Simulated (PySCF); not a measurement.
## Electronic structure of C5H8F3NSi in real space

```xyz
18

C    -0.9388    1.0826   -1.8507
Si   -0.7833   -0.2958   -0.5579
C    -2.1979   -0.3910    0.7012
N    -0.6758   -1.8064   -1.3768
C     0.7672    0.1029    0.4373
C     1.7725    0.3238    1.0610
C     2.9831    0.6008    1.8181
F     3.2274   -0.3384    2.7506
F     2.9244    1.7772    2.4669
F     4.0752    0.6509    1.0333
H    -1.7997    0.9217   -2.4916
H    -1.0533    2.0534   -1.3789
H    -0.0585    1.1298   -2.4842
H    -3.1360   -0.6412    0.2162
H    -2.0035   -1.1466    1.4562
H    -2.3318    0.5560    1.2144
H    -0.7146   -2.6670   -0.8554
H    -0.0653   -1.9065   -2.1714
```

Geometry: GFN2-xTB.

The calculation used B3LYP/pcSseg-1, SCF density, in a tetrahydrofuran solvent model, non-relativistic in PySCF 2.14.0.

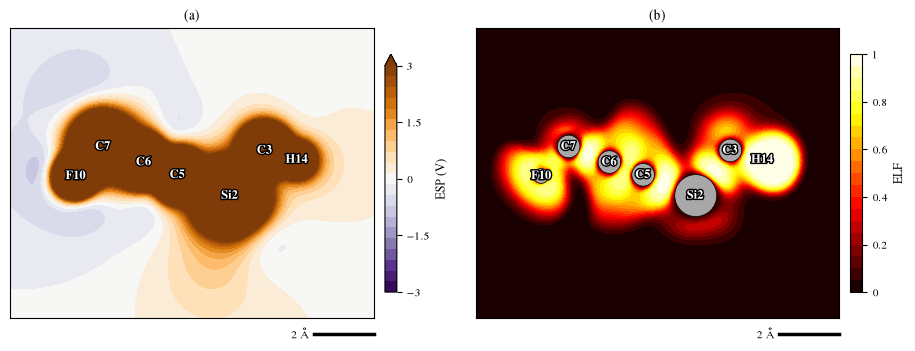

Figure 1. (a) electrostatic potential; (b) ELF on the plane of atoms C3, Si2 and C5. Grey discs cover the atomic cores in the ELF map.

Interpret the plot.

- Atoms in the plane: Si, C, F and H.
- C–C (1.20 Å): the ELF peaks at about 0.85 between the atoms; a short, multiple covalent bond.
- C–F (1.35 Å): the ELF peaks at about 0.80 between the atoms; a shared but strongly polarised pair.
- C–Si (1.89 Å): the ELF peaks at about 1 between the atoms (localised, covalent bonding).
- C–H (1.09 Å): the ELF climbs to about 1 towards the hydrogen, as it does in any bond to H; an ordinary covalent bond to hydrogen.
- The ELF also peaks beside F10, away from the bonds: lone-pair regions.
- In this plane, outside the dense part of the molecule, the potential is most negative (−0.8 V) near F10.

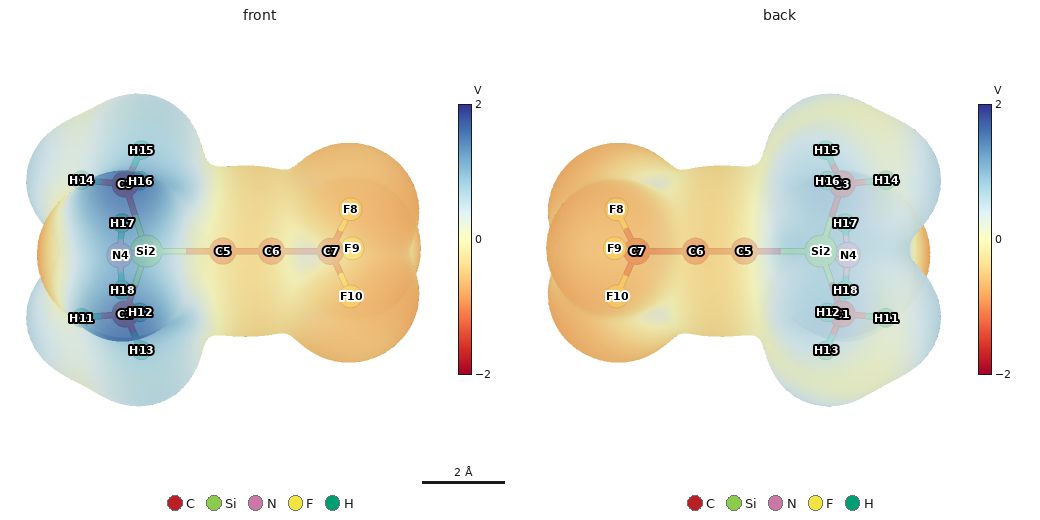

Figure 2. The molecular electrostatic potential painted on the density surface at 0.001 e/bohr³, seen from the front and from behind; the colour scale runs from red (negative) to blue (positive).

Which sites attract a positive test charge, and which a negative one?

A positive charge is drawn to the negative regions and a negative charge to the positive ones. The most negative region (about −0.7 V) lies over N4, F8, F9 and F10, the most positive (about +1.6 V) over H17 and H18.

What dipole moment does the calculation give?

Its dipole moment is 3.96 D.

Timing: the B3LYP/pcSseg-1 NMR shielding run behind this (18 atoms in its input) took 86 s (wall time) on one thread of Arm Neoverse N1, with a peak memory of 1.1 GiB. The host was shared with other jobs, which can slow a run.
